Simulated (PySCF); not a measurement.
# C2H3Br (vinyl bromide) at 4 levels

Aim: a comparison of 4 runs (B2PLYP/aug-cc-pVDZ, M06-L/aug-cc-pVDZ, PBE0/aug-cc-pVDZ, revPBE/aug-cc-pVDZ) of C2H3Br (vinyl bromide). The job is set up through a Python script.

The results are computed with PySCF 2.14.0.

**1. Starting point**

The species is C2H3Br (6 atoms), meant as a singlet with charge 0. As SMILES, `C=CBr`. The shape is that of a PBE0-D4/def2-TZVP optimisation.

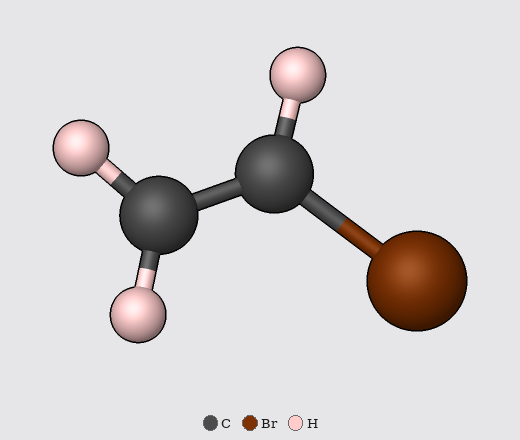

The structure, seen from a chosen angle (carbon dark grey, bromine brown, hydrogen pink).

**2. A single-point energy at B2PLYP/aug-cc-pVDZ (run 1)**

run.py reads:

```python
# C=CBr
from pyscf import gto, dft, mp

mol = gto.M(
    atom=[
    ('C', (-0.550460, 0.207600, -0.473000)),
    ('C', (0.418150, 0.025740, 0.403150)),
    ('Br', (1.201850, -1.649360, 0.746820)),
    ('H', (-0.963860, -0.603240, -1.059290)),
    ('H', (-0.955390, 1.202650, -0.619610)),
    ('H', (0.849720, 0.816610, 1.001930)),
],
    charge=0,
    max_memory=1860,
    basis='aug-cc-pvdz',
    verbose=4,
    spin=0,
)

mf = dft.RKS(mol, xc='0.53*HF + 0.47*B88, 0.73*LYP')
mf.grids.level = 5
mf.conv_tol = 1e-10
mf.kernel()
if not mf.converged:
    mf = mf.newton().run(mf.mo_coeff, mf.mo_occ)

pt = mp.MP2(mf, frozen=11).run()
e_final = mf.e_tot + 0.27 * pt.e_corr
print('PT2 part  %.8f' % (0.27 * pt.e_corr))
print('E = %.10f Eh' % e_final)
```

The run is started by

```sh
$ OMP_NUM_THREADS=1 python run.py
```

Standard output:

```text
PySCF version 2.14.0

[... 76 lines left out ...]
converged SCF energy = -2651.47217591309
[... 1 line left out ...]
******** <class 'pyscf.mp.mp2.RMP2'> ********
nocc = 14, nmo = 98
frozen orbitals 11
E(RMP2) = -2651.99080907423  E_corr = -0.518633161138993
E(SCS-RMP2) = -2651.97875196959  E_corr = -0.506576056500386
E_corr(same-spin) = -0.133596619461238
E_corr(oppo-spin) = -0.385036541677755
PT2 part  -0.14003095
E = -2651.6122068666 Eh
```

It took 19 s on 1 thread of Intel Xeon at 2.70GHz, shared host; peak memory 0.58 GiB.

**3. A single-point energy at M06-L/aug-cc-pVDZ (run 2)**

job.py reads:

```python
# C=CBr
from pyscf import gto, dft

molecule = gto.M(
    atom='''
C     -1.040219     0.392307    -0.893840
C      0.790189     0.048642     0.761843
Br     2.271167    -3.116839     1.411285
H     -1.821431    -1.139958    -2.001768
H     -1.805425     2.272679    -1.170893
H      1.605738     1.543169     1.893373
''',
    basis='aug-cc-pvdz',
    charge=0,
    spin=0,
    verbose=3,
    max_memory=1860,
    unit='bohr',
)

myscf = dft.RKS(molecule)
myscf.xc = 'm06-l'
myscf.grids.level = 5
myscf.conv_tol = 1e-10
myscf.kernel()
if not myscf.converged:
    myscf = myscf.newton().run(myscf.mo_coeff, myscf.mo_occ)

e_tot = myscf.e_tot
print('Final energy', e_tot)
```

The run is started by

```sh
$ OMP_NUM_THREADS=1 python job.py
```

Standard output:

```text
converged SCF energy = -2652.01169987646
Final energy -2652.0116998764556
```

Wall time 32 s (1 thread of Intel Xeon at 2.70GHz, shared host); peak memory 0.6 GiB.

Run 3 isn't shown in full; the table further down has it.

**4. A single-point energy at revPBE/aug-cc-pVDZ (run 4)**

job.py reads:

```python
from pyscf import gto, dft

system = gto.Mole()
system.atom = '''
C     -1.040219     0.392307    -0.893840
C      0.790189     0.048642     0.761843
Br     2.271167    -3.116839     1.411285
H     -1.821431    -1.139958    -2.001768
H     -1.805425     2.272679    -1.170893
H      1.605738     1.543169     1.893373
'''
system.basis = 'aug-cc-pvdz'
system.unit = 'bohr'
system.verbose = 3
system.max_memory = 1860
system.build()

mf = dft.RKS(system)
mf.xc = 'revpbe'
mf.conv_tol = 1e-10
mf.grids.level = 5
mf.kernel()
if not mf.converged:
    mf = mf.newton().run(mf.mo_coeff, mf.mo_occ)

energy = mf.e_tot
print('Final energy', energy)
```

The run is started by

```sh
$ OMP_NUM_THREADS=1 python job.py
```

Standard output:

```text
converged SCF energy = -2651.88509969393
Final energy -2651.885099693929
```

It took 19 s on 1 thread of Intel Xeon at 2.70GHz, shared host; peak memory 0.57 GiB.

**5. The series**

```csv
run,level,frozen core orbitals,energy (Eh),dipole moment (D),HOMO energy (eV),LUMO energy (eV),wall time
1,B2PLYP/aug-cc-pVDZ,11,-2651.612207,1.58,-8.36,0.37,19 s
2,M06-L/aug-cc-pVDZ,–,-2652.011700,1.39,-6.49,-1.14,32 s
3,PBE0/aug-cc-pVDZ,–,-2651.729704,1.49,-7.46,-0.46,23 s
4,revPBE/aug-cc-pVDZ,–,-2651.885100,1.37,-6.27,-1.35,19 s
```

**6. Summary of results**

| quantity | value |
| --- | --- |
| run 4: total energy | -2651.88510 Eh |
| run 4: dipole moment | 1.37 D |
| run 4: HOMO energy | -6.27 eV |
| run 4: LUMO energy | -1.35 eV |
| run 4: HOMO–LUMO gap | 4.93 eV |

**Reading.** The dipole moment (its size) runs from 1.37 D (revPBE/aug-cc-pVDZ) to 1.58 D (B2PLYP/aug-cc-pVDZ). A double hybrid's value is that of its SCF part. The HOMO–LUMO gap runs from 4.93 eV (revPBE/aug-cc-pVDZ) to 8.72 eV (B2PLYP/aug-cc-pVDZ). Totals of different functionals can't be ranked against each other. All runs together took 92 s, the longest 32 s.
